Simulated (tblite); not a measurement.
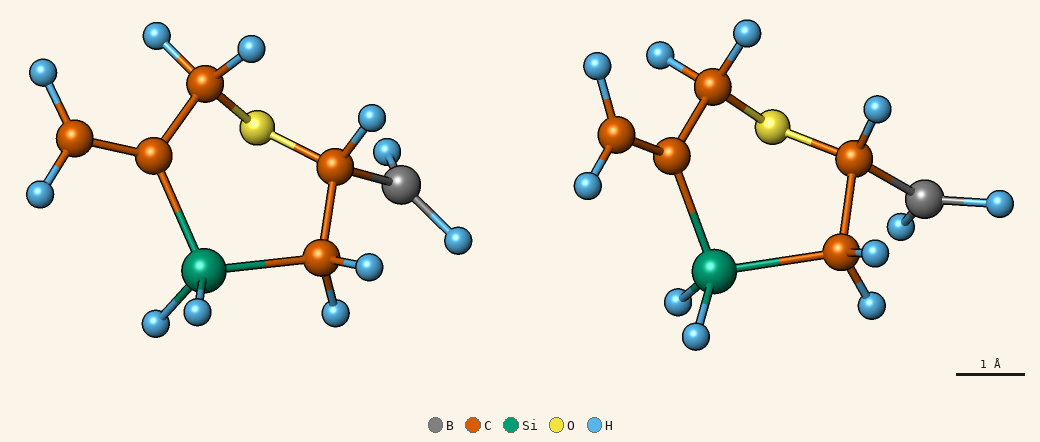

Two geometries of C₅H₁₁BOSi, drawn at one scale. One is the start of a relaxation, the other its converged end. A ball-and-stick model, seen at a tilt.

Level of theory: GFN2-xTB geometry optimisation, gas phase (tblite 0.8.0). 

### Which one is relaxed?

The right one is the relaxed one. The largest move after the best rigid fit is that of an H atom, 1.14 Å. Largest moves by element: H 1.14 Å, C 0.56 Å, Si 0.51 Å, B 0.30 Å, O 0.15 Å. Some distances before and after: O–Si 2.847 → 2.687 Å, C–Si 1.854 → 1.907 Å, C–C 1.508 → 1.558 Å, C–O 1.378 → 1.421 Å. Among the angles between lasting bonds that change: B–C–C 105.2° → 91.2°, B–C–H 105.7° → 118.1°, O–C–H 113.7° → 105.3°. Among other motions, torsion angles change about B–C by about 45°, C–Si by about 35°, C–C by about 35°. Over 118 geometry steps the energy falls by 0.568 eV.

Time and hardware: the GFN2-xTB geometry optimisation behind this (19 atoms in its input) needed 1.6 s on one thread of Arm Neoverse N1, with a peak memory of 0.18 GiB. The host was shared with other jobs.
